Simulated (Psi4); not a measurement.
## Run report: C₂H₃F₃O, single-point calculation

- system: C₂H₃F₃O
- method: PBE/cc-pVTZ, RKS (Psi4 1.11)

The geometry comes from this level: GFN2-xTB.

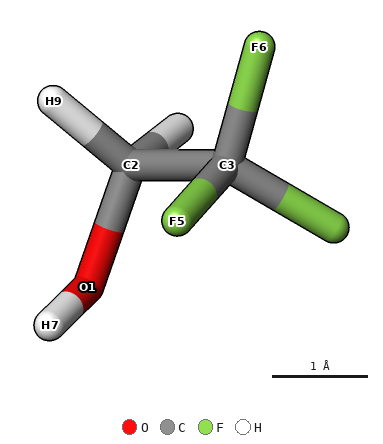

*The structure as given in the input (stick view, seen at a tilt; atoms are numbered from 1 in the order of the input).*

## The input (c2h3f3o.in)
```
memory 1600 mb

molecule {
  0 1
  O      0.298110    -1.508670    -0.505880
  C      0.135200    -0.538000     0.477190
  C     -0.345410     0.793960    -0.106010
  F     -1.555160     0.719260    -0.663300
  F      0.495590     1.229610    -1.061650
  F     -0.398810     1.750090     0.830870
  H      0.931930    -1.208650    -1.169690
  H     -0.625840    -0.905190     1.169890
  H      1.064380    -0.332420     1.028580
  symmetry c1
}

set basis cc-pVTZ
set scf_type df
set guess sap

result, w = energy('pbe', return_wfn=True)
print_variables()
```

Machine: 1 thread of AMD EPYC (Zen 5), 64 GiB of memory available, shared host.

Command:
```bash
psi4 -n 1 c2h3f3o.in c2h3f3o.out
```

## The program's output
```
Psi4 1.11 release

   => Loading Basis Set <=

    Name: CC-PVTZ
    Role: ORBITAL
    Keyword: BASIS

         ---------------------------------------------------------
                                   SCF
                              RKS Reference
                        1 Threads,   1525 MiB Core
         ---------------------------------------------------------

  ==> Geometry <==

    Molecular point group: c1
    Full point group: C1

    Geometry (in Angstrom), charge = 0, multiplicity = 1:

       Center              X                  Y                   Z               Mass
    ------------   -----------------  -----------------  -----------------  -----------------
         O            0.538876989958    -1.976100467779    -0.310040537901    15.994914619570
         C            0.375966989958    -1.005430467779     0.673029462099    12.000000000000
         C           -0.104643010042     0.326529532221     0.089829462099    12.000000000000
         F           -1.314393010042     0.251829532221    -0.467460537901    18.998403162730
         F            0.736356989958     0.762179532221    -0.865810537901    18.998403162730
         F           -0.158043010042     1.282659532221     1.026709462099    18.998403162730
         H            1.172696989958    -1.676080467779    -0.973850537901     1.007825032230
         H           -0.385073010042    -1.372620467779     1.365729462099     1.007825032230
         H            1.305146989958    -0.799850467779     1.224419462099     1.007825032230

  Running in c1 symmetry.

  Rotational constants: A =      0.17881  B =      0.09383  C =      0.09269 [cm^-1]
  Rotational constants: A =   5360.48945  B =   2813.06313  C =   2778.78485 [MHz]
  Nuclear repulsion =  273.882881490205818

  Charge       = 0
  Multiplicity = 1
  Electrons    = 50
  Nalpha       = 25
  Nbeta        = 25

  ==> Algorithm <==

  SCF Algorithm Type is DF.
  DIIS enabled.
  MOM disabled.
  Fractional occupation disabled.
  Guess Type is SAP.
  Energy threshold   = 1.00e-06
  Density threshold  = 1.00e-06
  Integral threshold = 1.00e-12

  ==> Primary Basis <==

  Basis Set: CC-PVTZ
    Blend: CC-PVTZ
    Number of shells: 78
    Number of basis functions: 222
    Number of Cartesian functions: 255
    Spherical Harmonics?: true
    Max angular momentum: 3

  ==> DFT Potential <==

   => LibXC <=

    Version 7.1.2

   => Composite Functional: PBE <=

    PBE GGA Exchange-Correlation Functional

    Deriv               =              1
    GGA                 =           TRUE
    Meta                =          FALSE

    Exchange Hybrid     =          FALSE
    MP2 Hybrid          =          FALSE

   => Exchange Functionals <=

    1.0000     XC_GGA_X_PBE

   => Correlation Functionals <=

    1.0000     XC_GGA_C_PBE

   => LibXC Density Thresholds  <==

    XC_GGA_C_PBE:  1.00E-12
    XC_GGA_X_PBE:  1.00E-15

   => Molecular Quadrature <=

    Radial Scheme          =       TREUTLER
    Pruning Scheme         =           NONE
    Nuclear Scheme         =       TREUTLER

    Blocking Scheme        =         OCTREE
    BS radius alpha        =              1
    Pruning alpha          =              1
    Radial Points          =             75
    Spherical Points       =            302
    Total Points           =         193634
    Total Blocks           =           1490
    Max Points             =            256
    Max Functions          =            222
    Weights Tolerance      =       1.00E-15

   => Loading Basis Set <=

    Name: (CC-PVTZ AUX)
    Role: JKFIT
    Keyword: DF_BASIS_SCF

  ==> Integral Setup <==

  DFHelper Memory: AOs need 0.214 GiB; user supplied 0.214 GiB.
  SCF_SUBTYPE=INCORE selected. In-core MEM_DF algorithm will be used.
  Using in-core AOs.

  ==> MemDFJK: Density-Fitted J/K Matrices <==

    J tasked:                   Yes
    K tasked:                    No
    wK tasked:                   No
    Memory [MiB]:               219
    Algorithm:                 Core
    Schwarz Cutoff:           1E-12
    Mask sparsity (%):       2.7839
    Fitting Condition:        1E-10

   => Auxiliary Basis Set <=

  Basis Set: (CC-PVTZ AUX)
    Blend: CC-PVTZ-JKFIT
    Number of shells: 180
    Number of basis functions: 564
    Number of Cartesian functions: 681
    Spherical Harmonics?: true
    Max angular momentum: 4

  Cached 50.0% of DFT collocation blocks in 0.458 [GiB].

  Minimum eigenvalue in the overlap matrix is 1.0899188964E-03.
  Reciprocal condition number of the overlap matrix is 1.6062676005E-04.
    Using symmetric orthogonalization.

  ==> Pre-Iterations <==

  ==> SAP guess <==

   => Molecular Quadrature <=

    Radial Scheme          =       TREUTLER
    Pruning Scheme         =           NONE
    Nuclear Scheme         =       TREUTLER

    Blocking Scheme        =         OCTREE
    BS radius alpha        =              1
    Pruning alpha          =              1
    Radial Points          =             75
    Spherical Points       =            302
    Total Points           =         193633
    Total Blocks           =           1490
    Max Points             =            256
    Max Functions          =            222
    Weights Tolerance      =       1.00E-15

   -------------------------------------------------------
    Irrep   Nso     Nmo     Nalpha   Nbeta   Ndocc  Nsocc
   -------------------------------------------------------
     A        222     222      25      25      25       0
   -------------------------------------------------------
    Total     222     222      25      25      25       0
   -------------------------------------------------------

  ==> Iterations <==

                           Total Energy        Delta E     RMS |[F,P]|

   @DF-RKS iter   1:  -450.71840726923909   -4.50718e+02   9.56009e-03 ADIIS/DIIS
   @DF-RKS iter   2:  -446.74128432350898    3.97712e+00   1.35243e-02 ADIIS/DIIS
   @DF-RKS iter   3:  -452.43642486849978   -5.69514e+00   1.59165e-03 ADIIS/DIIS
   @DF-RKS iter   4:  -452.46958143479628   -3.31566e-02   1.15664e-03 ADIIS/DIIS
   @DF-RKS iter   5:  -452.48713982600515   -1.75584e-02   5.82836e-04 ADIIS/DIIS
   @DF-RKS iter   6:  -452.49166716105026   -4.52734e-03   9.92250e-05 DIIS
   @DF-RKS iter   7:  -452.49178516963173   -1.18009e-04   4.50838e-05 DIIS
   @DF-RKS iter   8:  -452.49181822087354   -3.30512e-05   9.22996e-06 DIIS
   @DF-RKS iter   9:  -452.49181949025024   -1.26938e-06   3.90966e-06 DIIS
   @DF-RKS iter  10:  -452.49181973127600   -2.41026e-07   1.28158e-06 DIIS
   @DF-RKS iter  11:  -452.49181975518263   -2.39066e-08   3.22042e-07 DIIS
  Energy and wave function converged.

  ==> Post-Iterations <==

   Electrons on quadrature grid:
      Ntotal   =   50.0000005370 ; deviation = 5.370e-07

    Orbital Energies [Eh]
    ---------------------

    Doubly Occupied:

       1A    -24.293336     2A    -24.291733     3A    -24.289685
       4A    -18.776524     5A    -10.121190     6A     -9.963004
       7A     -1.216939     8A     -1.128534     9A     -1.127356
      10A     -0.968895    11A     -0.699371    12A     -0.610722
      13A     -0.540606    14A     -0.538266    15A     -0.526462
      16A     -0.460752    17A     -0.422220    18A     -0.409612
      19A     -0.405839    20A     -0.377023    21A     -0.366460
      22A     -0.360011    23A     -0.349898    24A     -0.310563
      25A     -0.254739

    Virtual:

      26A      0.003753    27A      0.042177    28A      0.058698
      29A      0.078634    30A      0.121418    31A      0.148337
      32A      0.152174    33A      0.176090    34A      0.238911
      35A      0.275381    36A      0.278039    37A      0.294878
      38A      0.321689    39A      0.327984    40A      0.344243
      41A      0.388243    42A      0.397561    43A      0.419058
      44A      0.490171    45A      0.510579    46A      0.534634
      47A      0.564177    48A      0.585738    49A      0.634498
      50A      0.654965    51A      0.685765    52A      0.693604
      53A      0.749098    54A      0.780302    55A      0.794707
      56A      0.820520    57A      0.835538    58A      0.843335
      59A      0.864559    60A      0.887648    61A      0.894096
      62A      0.949028    63A      0.969232    64A      1.020809
      65A      1.038251    66A      1.058092    67A      1.093745
      68A      1.129076    69A      1.152833    70A      1.183627
      71A      1.197067    72A      1.233702    73A      1.245740
      74A      1.306348    75A      1.405670    76A      1.423847
      77A      1.594633    78A      1.657554    79A      1.702188
      80A      1.747224    81A      1.797043    82A      1.800316
      83A      1.839861    84A      1.861273    85A      1.868194
      86A      1.891874    87A      1.926374    88A      1.955263
      89A      1.979932    90A      2.002167    91A      2.040652
      92A      2.079813    93A      2.106959    94A      2.223145
      95A      2.244401    96A      2.253914    97A      2.315065
      98A      2.326955    99A      2.402000   100A      2.426329
     101A      2.473637   102A      2.489059   103A      2.561017
     104A      2.617431   105A      2.696926   106A      2.765328
     107A      2.797080   108A      2.808598   109A      2.826587
     110A      2.841760   111A      2.869687   112A      2.910385
     113A      2.924608   114A      2.985876   115A      2.999852
     116A      3.032830   117A      3.042791   118A      3.088127
     119A      3.120736   120A      3.163471   121A      3.229430
     122A      3.250335   123A      3.296192   124A      3.302560
     125A      3.347895   126A      3.373279   127A      3.398256
     128A      3.413707   129A      3.448291   130A      3.474775
     131A      3.511939   132A      3.542518   133A      3.630035
     134A      3.639141   135A      3.692433   136A      3.737238
     137A      3.762577   138A      3.817676   139A      3.838533
     140A      3.876640   141A      3.903172   142A      3.969892
     143A      4.013435   144A      4.051784   145A      4.108920
     146A      4.134678   147A      4.197901   148A      4.214026
     149A      4.381831   150A      4.570557   151A      4.596215
     152A      4.616208   153A      4.646461   154A      4.661122
     155A      4.721945   156A      4.736601   157A      4.746843
     158A      4.785822   159A      4.841578   160A      4.919296
     161A      4.951802   162A      5.044334   163A      5.136535
     164A      5.234218   165A      5.392950   166A      5.417482
     167A      5.588636   168A      5.708456   169A      5.831040
     170A      5.845337   171A      5.873064   172A      6.072997
     173A      6.326378   174A      6.499249   175A      6.558168
     176A      6.583484   177A      6.659736   178A      6.689131
     179A      6.696693   180A      6.698497   181A      6.701468
     182A      6.702853   183A      6.704173   184A      6.711968
     185A      6.716208   186A      6.721020   187A      6.802559
     188A      6.828507   189A      6.831827   190A      6.848532
     191A      6.878896   192A      6.933891   193A      6.934435
     194A      7.009896   195A      7.134114   196A      7.222463
     197A      7.228967   198A      7.276958   199A      7.348159
     200A      7.419631   201A      7.441010   202A      8.118363
     203A      8.124928   204A      8.148376   205A      8.240244
     206A      8.242283   207A      8.271588   208A      8.335034
     209A      8.527362   210A      8.595932   211A      8.599966
     212A      8.715312   213A      8.909457   214A      8.917320
     215A      8.920685   216A      8.929666   217A     10.201802
     218A     11.161041   219A     11.308368   220A     11.514025
     221A     11.968755   222A     12.513923

    Final Occupation by Irrep:
              A
    DOCC [    25 ]
    NA   [    25 ]
    NB   [    25 ]

  @DF-RKS Final Energy:  -452.49181975518263

   => Energetics <=

    Nuclear Repulsion Energy =            273.8828814902058184
    One-Electron Energy =               -1170.3914042249598424
    Two-Electron Energy =                 495.5242418739971981
    DFT Exchange-Correlation Energy =     -51.5075388944258350
    Empirical Dispersion Energy =           0.0000000000000000
    VV10 Nonlocal Energy =                  0.0000000000000000
    Total Energy =                       -452.4918197551826324

Computation Completed

Properties will be evaluated at   0.000000,   0.000000,   0.000000 [a0]

Properties computed using the SCF density matrix

 Multipole Moments:

 ------------------------------------------------------------------------------------
     Multipole            Electronic (a.u.)      Nuclear  (a.u.)        Total (a.u.)
 ------------------------------------------------------------------------------------

 L = 1.  Multiply by 2.5417464519 to convert [e a0] to [Debye]
 Dipole X            :         -2.1563431            2.6588815            0.5025384
 Dipole Y            :          5.5756501           -5.7839667           -0.2083166
 Dipole Z            :         -1.6044087            1.8029369            0.1985282
 Magnitude           :                                                    0.5790977

 ------------------------------------------------------------------------------------

	total time  =         16 seconds =       0.27 minutes

  Variable Map:
  ----------------------------------------------------------------------------
  "CURRENT ENERGY"              =>    -452.491819755183
  "CURRENT REFERENCE ENERGY"    =>    -452.491819755183
  "DD SOLVATION ENERGY"         =>       0.000000000000
  "DFT FUNCTIONAL TOTAL ENERGY" =>    -452.491819755183
  "DFT TOTAL ENERGY"            =>    -452.491819755183
  "DFT VV10 ENERGY"             =>       0.000000000000
  "DFT XC ENERGY"               =>     -51.507538894426
  "GRID ELECTRONS ALPHA"        =>      25.000000268476
  "GRID ELECTRONS BETA"         =>      25.000000268476
  "GRID ELECTRONS TOTAL"        =>      50.000000536952
  "NUCLEAR REPULSION ENERGY"    =>     273.882881490206
  "ONE-ELECTRON ENERGY"         =>   -1170.391404224960
  "PCM POLARIZATION ENERGY"     =>       0.000000000000
  "PE ENERGY"                   =>       0.000000000000
  "SCF ITERATION ENERGY"        =>    -452.491819755183
  "SCF ITERATIONS"              =>      11.000000000000
  "SCF TOTAL ENERGY"            =>    -452.491819755183
  "TWO-ELECTRON ENERGY"         =>     495.524241873997
  "XC GRID RADIAL POINTS"       =>      75.000000000000
  "XC GRID SPHERICAL POINTS"    =>     302.000000000000
  "XC GRID TOTAL POINTS"        =>  193633.000000000000

  Array Variable Map:
  ----------------------------------------------------------------------------
  "CURRENT DIPOLE"              =>       0.502538426228 ... 0.198528159065 1 by 3
  "SCF DIPOLE"                  =>       0.502538426228 ... 0.198528159065 1 by 3
  "SCF TOTAL ENERGIES"          =>    -450.718407269239 ... -452.491819755183 1 by 11

    Psi4 run time: 0:00:16.07
```

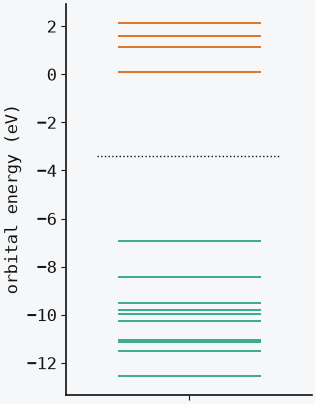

*Orbital energies near the frontier; the dotted line parts filled from empty levels, and levels within 0.02 eV of each other stand side by side.*

Highest filled −6.93 eV, lowest empty 0.10 eV, 7.03 eV apart.

## Key numbers

| quantity | value |
| --- | --- |
| outcome | converged |
| total energy | −452.491820 hartree |
| basis functions | 222 |
| HOMO | −6.93 eV |
| LUMO | 0.10 eV |
| dipole moment | 1.47 D |
| wall time | 17 s |
| peak memory | 0.9 GiB |
